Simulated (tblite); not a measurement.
## Geometry relaxation of C₁₁H₈

- system: C₁₁H₈, SMILES C#Cc1ccc2c(c1)[C@@H]2C=C
- method: GFN2-xTB geometry optimisation, gas phase (tblite 0.8.0)

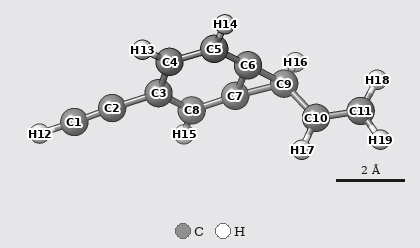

**Figure 1.** The starting structure (ball-and-stick view, seen at a tilt; atoms are numbered from 1 in the order of the input). Bond lengths as drawn: C–C 1.20 to 1.49 Å and C–H 1.07 to 1.11 Å.

Results in brief:

```csv
quantity,value
outcome,converged
total energy,−746.4894 eV
hardware,"1 CPU thread, shared host"
wall time,1.1 s
peak memory,0.18 GiB
```

The input:
```
{"job": {"kind": "relax", "xc": "GFN2-xTB", "basis": "xTB"}, "charge": 0, "multiplicity": 1}
C     -4.289600    -1.388500     0.829500
C     -3.253800    -0.922400     0.438400
C     -1.974600    -0.387600     0.015800
C     -1.890100     0.819000    -0.681700
C     -0.647600     1.281000    -1.058700
C      0.502000     0.577400    -0.787800
C      0.360700    -0.603700    -0.104000
C     -0.840400    -1.103000     0.310100
C      1.738700    -0.188600    -0.477200
C      2.632900     0.303800     0.598000
C      3.894900     0.670500     0.384200
H     -5.246700    -1.792600     1.157400
H     -2.806100     1.349200    -0.873500
H     -0.516900     2.215200    -1.609200
H     -0.880800    -2.035300     0.840400
H      2.170900    -0.801100    -1.281500
H      2.220300     0.360600     1.601700
H      4.369700     0.636600    -0.595500
H      4.446800     1.018800     1.286300
```

The first line tells a small driver script what to run in tblite; the rest is the geometry in Å.

Launched with:
```bash
OMP_NUM_THREADS=1 python <driver script> task.json out
```

What the program printed:
```
step      E/eV     max force
  0    -746.01457    2.664
  1    -746.18712    2.715
  2    -746.21648    3.685
  3    -746.32209    0.595
  4    -746.36939    0.777
  5    -746.40707    0.888
  6    -746.41946    0.351
  7    -746.42672    0.188
  8    -746.43215    0.276
  9    -746.43620    0.171
 10    -746.43987    0.163
 11    -746.44235    0.125
 12    -746.44423    0.131
 13    -746.44588    0.103
 14    -746.44759    0.095
 15    -746.44923    0.108
 16    -746.45061    0.078
 17    -746.45165    0.066
 18    -746.45253    0.073
 19    -746.45340    0.082
 20    -746.45438    0.087
 21    -746.45544    0.115
 22    -746.45643    0.113
 23    -746.45740    0.090
 24    -746.45857    0.096
 25    -746.46008    0.105
 26    -746.46176    0.097
 27    -746.46329    0.101
 28    -746.46459    0.097
 29    -746.46577    0.079
 30    -746.46684    0.083
 31    -746.46780    0.085
 32    -746.46868    0.076
 33    -746.46956    0.084
 34    -746.47041    0.065
 35    -746.47118    0.064
 36    -746.47186    0.057
 37    -746.47252    0.060
 38    -746.47318    0.055
 39    -746.47377    0.066
 40    -746.47422    0.068
 41    -746.47455    0.052
 42    -746.47485    0.043
 43    -746.47516    0.040
 44    -746.47547    0.053
 45    -746.47580    0.058
 46    -746.47617    0.055
 47    -746.47659    0.069
 48    -746.47702    0.052
 49    -746.47754    0.063
 50    -746.47798    0.066
 51    -746.47859    0.067
 52    -746.47943    0.071
 53    -746.48024    0.068
 54    -746.48083    0.051
 55    -746.48132    0.047
 56    -746.48196    0.062
 57    -746.48284    0.078
 58    -746.48379    0.065
 59    -746.48447    0.058
 60    -746.48478    0.090
 61    -746.48520    0.062
 62    -746.48559    0.051
 63    -746.48619    0.032
 64    -746.48638    0.028
 65    -746.48661    0.032
 66    -746.48677    0.035
 67    -746.48696    0.033
 68    -746.48712    0.029
 69    -746.48728    0.029
 70    -746.48746    0.035
 71    -746.48773    0.037
 72    -746.48805    0.040
 73    -746.48830    0.032
 74    -746.48847    0.029
 75    -746.48861    0.025
 76    -746.48874    0.023
 77    -746.48885    0.022
 78    -746.48894    0.022
 79    -746.48900    0.022
 80    -746.48906    0.017
 81    -746.48911    0.022
 82    -746.48916    0.020
 83    -746.48920    0.018
 84    -746.48924    0.016
 85    -746.48928    0.016
 86    -746.48932    0.014
 87    -746.48934    0.011
 88    -746.48936    0.010
 89    -746.48938    0.011
 90    -746.48940    0.012
 91    -746.48942    0.011
 92    -746.48943    0.009
```

Trajectory as extended XYZ (Å, eV, eV/Å), 12 of the 93 frames kept, from step=0 to step=92:
```
19
Properties=species:S:1:pos:R:3:forces:R:3 step=0 energy=-746.01457
C    -4.2896   -1.3885    0.8295   -0.9910  -0.3740   0.2910
C    -3.2538   -0.9224    0.4384    0.7570   0.3950  -0.2280
C    -1.9746   -0.3876    0.0158   -1.8150   0.2040  -0.0060
C    -1.8901    0.8190   -0.6817   -0.0800  -0.6950   0.5050
C    -0.6476    1.2810   -1.0587    1.5360   1.7820  -1.2500
C     0.5020    0.5774   -0.7878   -1.6770   0.0900   0.0190
C     0.3607   -0.6037   -0.1040   -0.5280  -0.3870   0.3690
C    -0.8404   -1.1030    0.3101    1.7070  -1.3020   0.5360
C     1.7387   -0.1886   -0.4772    0.1220  -0.6660   0.2260
C     2.6329    0.3038    0.5980    0.6130   0.0040  -0.4990
C     3.8949    0.6705    0.3842   -0.1150   0.1170   1.0290
H    -5.2467   -1.7926    1.1574    1.2070   0.4960  -0.4090
H    -2.8061    1.3492   -0.8735    0.1020   0.2390  -0.1860
H    -0.5169    2.2152   -1.6092   -0.5030   0.0320   0.0800
H    -0.8808   -2.0353    0.8404   -0.2550  -0.3320   0.2390
H     2.1709   -0.8011   -1.2815    0.2250   0.5630   0.1850
H     2.2203    0.3606    1.6017   -0.0860   0.0210  -0.2640
H     4.3697    0.6366   -0.5955   -0.1190   0.0580   0.5480
H     4.4468    1.0188    1.2863   -0.0980  -0.2430  -1.1860
19
Properties=species:S:1:pos:R:3:forces:R:3 step=8 energy=-746.43215
C    -4.2668   -1.3693    0.8119   -0.2250  -0.0770   0.0670
C    -3.2337   -0.8934    0.4299    0.2080   0.1550  -0.0940
C    -1.9670   -0.4001    0.0205    0.0210  -0.0790   0.0530
C    -1.8560    0.8067   -0.6724   -0.0120  -0.0560   0.0180
C    -0.6235    1.3394   -1.1010   -0.0670  -0.0930   0.0800
C     0.4332    0.5522   -0.7708    0.1370  -0.0750   0.0490
C     0.3255   -0.6366   -0.0830    0.0840  -0.0880  -0.0200
C    -0.8289   -1.1886    0.3541   -0.0160   0.0610  -0.0420
C     1.7024   -0.2046   -0.4617    0.0640   0.0630   0.0600
C     2.6224    0.2957    0.5863   -0.0380   0.0630   0.0620
C     3.8805    0.6627    0.4036    0.0300   0.0000  -0.0700
H    -5.1856   -1.7686    1.1369    0.1290   0.0700  -0.0580
H    -2.7605    1.3574   -0.8880   -0.0170  -0.0210   0.0040
H    -0.5726    2.2773   -1.6336    0.0090  -0.0070   0.0120
H    -0.9188   -2.1188    0.8962   -0.0650   0.0400  -0.0110
H     2.1956   -0.7269   -1.2797   -0.0290   0.1100  -0.0630
H     2.1913    0.3659    1.5780   -0.0560   0.0360  -0.0200
H     4.3704    0.6369   -0.5588   -0.1060  -0.0710   0.0370
H     4.4824    1.0218    1.2241   -0.0500  -0.0310  -0.0620
19
Properties=species:S:1:pos:R:3:forces:R:3 step=17 energy=-746.45165
C    -4.2633   -1.3525    0.8029   -0.0200  -0.0040   0.0060
C    -3.2196   -0.8880    0.4334   -0.0120  -0.0020  -0.0180
C    -1.9524   -0.4090    0.0233   -0.0130  -0.0430   0.0390
C    -1.8508    0.7955   -0.6691   -0.0230  -0.0390   0.0170
C    -0.6174    1.3270   -1.0843   -0.0360   0.0000   0.0160
C     0.4361    0.5393   -0.7525    0.0220   0.0120  -0.0190
C     0.3414   -0.6640   -0.0867   -0.0070  -0.0140  -0.0440
C    -0.8199   -1.2027    0.3520    0.0020   0.0000  -0.0050
C     1.7110   -0.1945   -0.4601    0.0380   0.0260   0.0470
C     2.6083    0.3106    0.5999    0.0220   0.0520   0.0190
C     3.8691    0.6572    0.4030   -0.0110  -0.0380  -0.0210
H    -5.1820   -1.7466    1.1214   -0.0080   0.0260  -0.0090
H    -2.7608    1.3365   -0.8852    0.0100   0.0120  -0.0050
H    -0.5600    2.2650   -1.6128    0.0140   0.0550  -0.0060
H    -0.9404   -2.1246    0.9004    0.0450  -0.0260  -0.0170
H     2.2155   -0.6581   -1.3063   -0.0130  -0.0140   0.0440
H     2.1609    0.4072    1.5811   -0.0290   0.0220  -0.0100
H     4.3248    0.5868   -0.5713    0.0420  -0.0250   0.0170
H     4.4898    1.0241    1.2035   -0.0210  -0.0010  -0.0530
19
Properties=species:S:1:pos:R:3:forces:R:3 step=25 energy=-746.46008
C    -4.2770   -1.3420    0.7995   -0.0080   0.0120  -0.0170
C    -3.2204   -0.9034    0.4327    0.0200  -0.0140  -0.0200
C    -1.9480   -0.4312    0.0228   -0.0370  -0.0450   0.0240
C    -1.8510    0.7808   -0.6595   -0.0420  -0.0360   0.0050
C    -0.6222    1.3279   -1.0684   -0.0440  -0.0150   0.0070
C     0.4329    0.5374   -0.7566    0.0490   0.0290   0.0110
C     0.3461   -0.6725   -0.1021   -0.0270   0.0200   0.0100
C    -0.8075   -1.2201    0.3407   -0.0580  -0.0080   0.0000
C     1.7103   -0.1801   -0.4502    0.0940  -0.0050   0.0010
C     2.5965    0.3403    0.6072    0.0740   0.0340   0.0180
C     3.8671    0.6411    0.3973    0.0260   0.0030   0.0020
H    -5.2115   -1.7109    1.1076    0.0620   0.0330  -0.0150
H    -2.7612    1.3199   -0.8764   -0.0300   0.0120   0.0270
H    -0.5611    2.2770   -1.5754   -0.0360   0.0640  -0.0240
H    -0.9007   -2.1488    0.8808   -0.0480  -0.0410   0.0190
H     2.2345   -0.6342   -1.2849    0.0150  -0.0650  -0.0810
H     2.1363    0.4809    1.5770    0.0220   0.0540  -0.0170
H     4.3251    0.5117   -0.5709   -0.0130  -0.0230   0.0250
H     4.5021    1.0355    1.1715   -0.0200  -0.0090   0.0250
19
Properties=species:S:1:pos:R:3:forces:R:3 step=33 energy=-746.46956
C    -4.2930   -1.3209    0.7796    0.0050  -0.0120  -0.0040
C    -3.2149   -0.9352    0.4167    0.0000  -0.0100   0.0160
C    -1.9400   -0.4658    0.0151   -0.0560  -0.0060  -0.0020
C    -1.8583    0.7587   -0.6471   -0.0050   0.0110   0.0360
C    -0.6378    1.3282   -1.0482   -0.0020  -0.0180   0.0180
C     0.4315    0.5462   -0.7499    0.0060  -0.0340  -0.0030
C     0.3547   -0.6696   -0.1045   -0.0340  -0.0020   0.0530
C    -0.7922   -1.2447    0.3254   -0.0820   0.0190  -0.0020
C     1.7177   -0.1680   -0.4469    0.0240   0.0350  -0.0010
C     2.6016    0.3794    0.6000    0.0270   0.0260   0.0000
C     3.8860    0.6217    0.3991   -0.0030   0.0010  -0.0170
H    -5.2364   -1.6596    1.0925    0.0370   0.0070  -0.0210
H    -2.7755    1.2973   -0.8386    0.0000  -0.0160   0.0000
H    -0.6037    2.2932   -1.5305    0.0340  -0.0010  -0.0280
H    -0.8871   -2.1821    0.8531    0.0290   0.0020  -0.0060
H     2.2420   -0.6370   -1.2763   -0.0030   0.0320  -0.0400
H     2.1302    0.6105    1.5468   -0.0100   0.0040  -0.0250
H     4.3469    0.4085   -0.5523    0.0530  -0.0090   0.0370
H     4.5186    1.0485    1.1586   -0.0180  -0.0300  -0.0120
19
Properties=species:S:1:pos:R:3:forces:R:3 step=42 energy=-746.47485
C    -4.3035   -1.3221    0.7672    0.0190  -0.0020   0.0010
C    -3.2180   -0.9509    0.4119   -0.0110  -0.0060   0.0340
C    -1.9424   -0.4774    0.0193   -0.0190  -0.0020   0.0140
C    -1.8677    0.7549   -0.6303    0.0080  -0.0110   0.0080
C    -0.6493    1.3261   -1.0340   -0.0040   0.0040  -0.0060
C     0.4215    0.5485   -0.7342    0.0070   0.0000  -0.0100
C     0.3570   -0.6663   -0.0877   -0.0100  -0.0020  -0.0070
C    -0.7916   -1.2541    0.3254   -0.0230   0.0230   0.0020
C     1.7159   -0.1521   -0.4526    0.0260   0.0210   0.0030
C     2.6087    0.4089    0.5785    0.0230  -0.0020   0.0210
C     3.9044    0.6069    0.3992   -0.0040  -0.0300   0.0080
H    -5.2516   -1.6460    1.0791    0.0140  -0.0180  -0.0200
H    -2.7896    1.2878   -0.8176    0.0250  -0.0120  -0.0030
H    -0.6062    2.2852   -1.5259   -0.0230   0.0300  -0.0200
H    -0.8803   -2.2008    0.8379    0.0080   0.0210  -0.0040
H     2.2308   -0.6133   -1.2925   -0.0020  -0.0020  -0.0150
H     2.1285    0.6909    1.5071   -0.0010   0.0090  -0.0110
H     4.3980    0.3423   -0.5224   -0.0170  -0.0110   0.0130
H     4.5255    1.0408    1.1642   -0.0150  -0.0100  -0.0070
19
Properties=species:S:1:pos:R:3:forces:R:3 step=50 energy=-746.47798
C    -4.3051   -1.3335    0.7652    0.0230   0.0000  -0.0110
C    -3.2153   -0.9523    0.4337   -0.0010  -0.0160  -0.0210
C    -1.9414   -0.4750    0.0372   -0.0100   0.0010   0.0020
C    -1.8710    0.7539   -0.6187   -0.0210   0.0030   0.0000
C    -0.6592    1.3307   -1.0332   -0.0240   0.0080  -0.0070
C     0.4193    0.5634   -0.7353   -0.0280  -0.0170   0.0180
C     0.3580   -0.6516   -0.0888    0.0150  -0.0260  -0.0010
C    -0.7846   -1.2471    0.3300   -0.0160   0.0170   0.0120
C     1.7154   -0.1375   -0.4608    0.0190   0.0590  -0.0230
C     2.6108    0.4259    0.5662    0.0110  -0.0020   0.0220
C     3.9157    0.5746    0.4100   -0.0040   0.0130  -0.0190
H    -5.2585   -1.6674    1.0514    0.0400  -0.0040   0.0020
H    -2.7932    1.2819   -0.8119   -0.0230   0.0030   0.0150
H    -0.6343    2.2865   -1.5323    0.0120   0.0360  -0.0220
H    -0.8647   -2.1991    0.8336    0.0120   0.0200   0.0170
H     2.2223   -0.5915   -1.3091    0.0260  -0.0320   0.0120
H     2.1250    0.7570    1.4753   -0.0180  -0.0080  -0.0010
H     4.4204    0.2686   -0.4922   -0.0100  -0.0260   0.0080
H     4.5308    1.0218    1.1722   -0.0040  -0.0300  -0.0030
19
Properties=species:S:1:pos:R:3:forces:R:3 step=59 energy=-746.48447
C    -4.2847   -1.3764    0.7494   -0.0040  -0.0170   0.0020
C    -3.1988   -0.9619    0.4478   -0.0060  -0.0200  -0.0090
C    -1.9339   -0.4580    0.0606   -0.0140  -0.0100   0.0010
C    -1.8901    0.7665   -0.6055    0.0050   0.0010   0.0090
C    -0.6912    1.3522   -1.0455    0.0130  -0.0110   0.0010
C     0.4004    0.5967   -0.7560    0.0230   0.0100  -0.0050
C     0.3630   -0.6096   -0.0930    0.0000   0.0030  -0.0030
C    -0.7655   -1.2102    0.3536   -0.0070  -0.0150  -0.0280
C     1.7103   -0.0852   -0.4876    0.0040   0.0280  -0.0180
C     2.6085    0.4737    0.5380    0.0010  -0.0330   0.0290
C     3.9271    0.4986    0.4342   -0.0510   0.0120  -0.0140
H    -5.2323   -1.7434    1.0105    0.0150  -0.0010   0.0200
H    -2.8276    1.2756   -0.7774    0.0230   0.0300  -0.0350
H    -0.6817    2.3018   -1.5595    0.0040   0.0010   0.0110
H    -0.8248   -2.1575    0.8673   -0.0060   0.0010   0.0330
H     2.2219   -0.5571   -1.3238   -0.0300  -0.0040  -0.0190
H     2.1083    0.8782    1.4082    0.0250   0.0480   0.0220
H     4.4328    0.0927   -0.4275    0.0060   0.0160   0.0190
H     4.5486    0.9325    1.1989   -0.0010  -0.0370  -0.0160
19
Properties=species:S:1:pos:R:3:forces:R:3 step=67 energy=-746.48696
C    -4.2722   -1.4080    0.7445    0.0060   0.0020   0.0130
C    -3.1947   -0.9707    0.4448   -0.0080   0.0030   0.0010
C    -1.9348   -0.4514    0.0602   -0.0140   0.0000   0.0040
C    -1.8955    0.7728   -0.6070   -0.0080  -0.0040  -0.0080
C    -0.7001    1.3621   -1.0519    0.0020  -0.0030   0.0040
C     0.3945    0.6110   -0.7667    0.0130   0.0080  -0.0010
C     0.3623   -0.5921   -0.0971   -0.0010   0.0060   0.0110
C    -0.7609   -1.1936    0.3595   -0.0100   0.0020  -0.0020
C     1.7059   -0.0623   -0.4969    0.0130   0.0210  -0.0020
C     2.6055    0.4918    0.5306   -0.0030  -0.0090   0.0020
C     3.9247    0.4644    0.4448    0.0080  -0.0050  -0.0010
H    -5.2136   -1.7864    1.0119    0.0170  -0.0060   0.0060
H    -2.8300    1.2868   -0.7782   -0.0140  -0.0060  -0.0290
H    -0.6962    2.3111   -1.5666    0.0040   0.0120   0.0130
H    -0.8104   -2.1280    0.8974   -0.0190  -0.0150  -0.0080
H     2.2107   -0.5392   -1.3346    0.0090   0.0020   0.0100
H     2.1137    0.9384    1.3857    0.0000  -0.0040  -0.0070
H     4.4269    0.0268   -0.4025    0.0080  -0.0090   0.0010
H     4.5544    0.8757    1.2146   -0.0030   0.0060  -0.0090
19
Properties=species:S:1:pos:R:3:forces:R:3 step=75 energy=-746.48861
C    -4.2614   -1.4270    0.7567    0.0060   0.0030  -0.0010
C    -3.1971   -0.9717    0.4374    0.0010  -0.0070   0.0000
C    -1.9407   -0.4459    0.0495   -0.0110   0.0040   0.0010
C    -1.9021    0.7757   -0.6219    0.0000   0.0040  -0.0040
C    -0.7043    1.3711   -1.0525    0.0110   0.0080   0.0090
C     0.3915    0.6229   -0.7640    0.0130   0.0100   0.0110
C     0.3599   -0.5796   -0.0930   -0.0100  -0.0120  -0.0160
C    -0.7653   -1.1819    0.3591   -0.0130   0.0000  -0.0040
C     1.7037   -0.0491   -0.4959    0.0050   0.0000   0.0080
C     2.6092    0.4996    0.5282   -0.0080   0.0020   0.0020
C     3.9279    0.4424    0.4496    0.0070   0.0090   0.0030
H    -5.1943   -1.8197    1.0334    0.0160   0.0030   0.0050
H    -2.8367    1.2833   -0.8116   -0.0120  -0.0060   0.0010
H    -0.6988    2.3276   -1.5526    0.0000   0.0030  -0.0250
H    -0.8211   -2.1145    0.8997    0.0090  -0.0110  -0.0050
H     2.2097   -0.5285   -1.3317   -0.0230   0.0000  -0.0030
H     2.1221    0.9679    1.3738    0.0030  -0.0030   0.0150
H     4.4270   -0.0138   -0.3898   -0.0030  -0.0150   0.0040
H     4.5609    0.8505    1.2181    0.0070   0.0070  -0.0030
19
Properties=species:S:1:pos:R:3:forces:R:3 step=84 energy=-746.48924
C    -4.2553   -1.4337    0.7620    0.0020   0.0000   0.0030
C    -3.1975   -0.9709    0.4325   -0.0010  -0.0070   0.0020
C    -1.9432   -0.4426    0.0429   -0.0060   0.0030   0.0040
C    -1.9040    0.7789   -0.6286   -0.0010  -0.0010  -0.0030
C    -0.7051    1.3772   -1.0534    0.0050  -0.0060  -0.0040
C     0.3906    0.6310   -0.7587    0.0100   0.0060   0.0110
C     0.3567   -0.5736   -0.0917    0.0000  -0.0040   0.0000
C    -0.7686   -1.1788    0.3548   -0.0050   0.0020   0.0010
C     1.7014   -0.0451   -0.4910    0.0060   0.0040  -0.0020
C     2.6110    0.4992    0.5324   -0.0070   0.0090  -0.0050
C     3.9297    0.4358    0.4529   -0.0040   0.0000  -0.0030
H    -5.1823   -1.8325    1.0488    0.0020   0.0030   0.0010
H    -2.8405    1.2814   -0.8235    0.0000   0.0060   0.0010
H    -0.6981    2.3310   -1.5591   -0.0050   0.0000  -0.0070
H    -0.8231   -2.1131    0.8929   -0.0020  -0.0080  -0.0070
H     2.2002   -0.5239   -1.3312    0.0110   0.0000   0.0040
H     2.1273    0.9727    1.3772    0.0020   0.0000   0.0050
H     4.4244   -0.0316   -0.3832    0.0000   0.0010   0.0040
H     4.5665    0.8478    1.2166   -0.0050  -0.0090  -0.0060
19
Properties=species:S:1:pos:R:3:forces:R:3 step=92 energy=-746.48943
C    -4.2535   -1.4364    0.7655    0.0070   0.0050   0.0000
C    -3.1975   -0.9724    0.4314   -0.0060   0.0000   0.0060
C    -1.9441   -0.4419    0.0414   -0.0040  -0.0030  -0.0010
C    -1.9047    0.7796   -0.6300   -0.0040   0.0010   0.0060
C    -0.7059    1.3778   -1.0552   -0.0020  -0.0050  -0.0060
C     0.3907    0.6350   -0.7555    0.0010   0.0000   0.0000
C     0.3566   -0.5702   -0.0893   -0.0010  -0.0040  -0.0040
C    -0.7692   -1.1785    0.3517   -0.0030  -0.0010  -0.0010
C     1.7012   -0.0412   -0.4890    0.0040   0.0030   0.0000
C     2.6110    0.5028    0.5340    0.0050   0.0010   0.0000
C     3.9292    0.4326    0.4538   -0.0020  -0.0040   0.0050
H    -5.1796   -1.8351    1.0555    0.0060   0.0020  -0.0020
H    -2.8404    1.2834   -0.8245   -0.0050   0.0000  -0.0020
H    -0.7013    2.3288   -1.5663    0.0020   0.0030  -0.0010
H    -0.8246   -2.1166    0.8831    0.0010  -0.0030  -0.0010
H     2.2022   -0.5196   -1.3283   -0.0010   0.0000   0.0000
H     2.1300    0.9795    1.3783   -0.0020   0.0030   0.0010
H     4.4213   -0.0408   -0.3803    0.0000   0.0040  -0.0030
H     4.5685    0.8424    1.2162    0.0020  -0.0020   0.0020
```

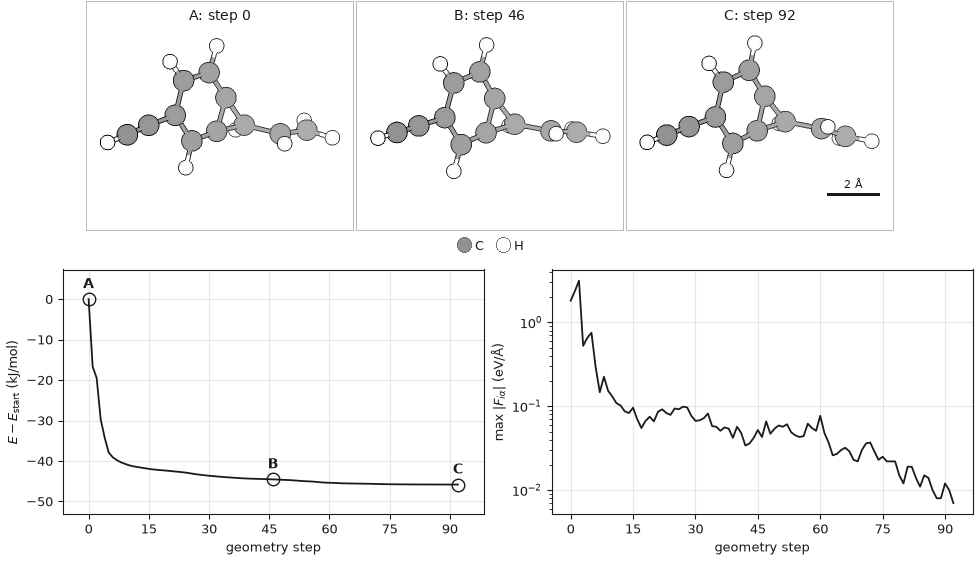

**Figure 2.** Frames of the relaxation (ball-and-stick view, seen at a tilt) above the curves, on which the letters mark them (steps are counted from 0).

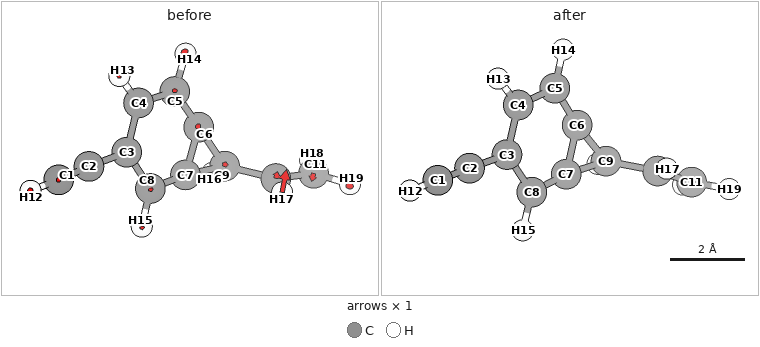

**Figure 3.** Before (left) and after (right) the relaxation, at one scale (ball-and-stick view, seen at a tilt). The red arrows give the displacements, at true length. The atom that moves furthest after the best rigid fit is H18 (0.71 Å). By element the largest moves are H 0.71 Å, C 0.25 Å. Distances before and after: C3–C8 1.373 → 1.421 Å, C1–H12 1.089 → 1.049 Å, C11–H19 1.113 → 1.076 Å, C2–C3 1.449 → 1.416 Å. Among the angles that change: C6–C5–H14 115.9° → 125.7°, C4–C5–C6 121.9° → 112.9°, C5–C6–C7 116.9° → 124.4°. After 92 geometry steps the energy has fallen by 45.8 kJ/mol. The largest force component goes from 1.8 to 0.007 eV/Å. (Atoms are counted from 1 in the order of the input.)

Hardware used: one thread of Arm Neoverse N1. The machine was shared with other jobs.
